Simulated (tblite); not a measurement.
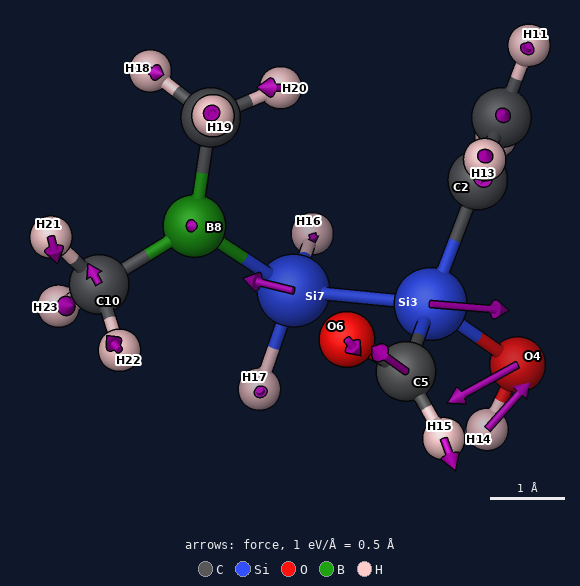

Starting geometry of C5H13BO2Si2 with the computed forces as purple arrows. A ball-and-stick model, seen face on.

Method: tblite, GFN2-xTB geometry optimisation, gas phase. 

**What follows when this structure is relaxed?**

It isn't relaxed: the largest force vector, on a Si atom, is 2.57 eV/Å. The final displacements have little in common with the starting forces (cosine between the two patterns 0.21). The largest move after the best rigid fit is that of an H atom, 2.06 Å. By element the largest moves are H 2.06 Å, C 1.13 Å, O 0.41 Å, Si 0.41 Å, B 0.28 Å. Near-neighbour distances that change, for instance: Si–Si 2.224 → 2.331 Å, C–Si 1.838 → 1.912 Å, O–Si 1.710 → 1.637 Å, H–O 1.001 → 0.953 Å. Among the angles between lasting bonds that change: Si–O–H 104.3° → 122.0°, O–Si–C 109.4° → 100.4°, H–Si–H 109.2° → 101.6°. Among other motions, groups turn about O–Si by about 120°, C–Si by about 55°, B–C by about 25°. After 217 geometry steps the energy has fallen by 0.691 eV. The run took 4.5 s on 1 thread of Arm Neoverse N1, with other jobs on the host.
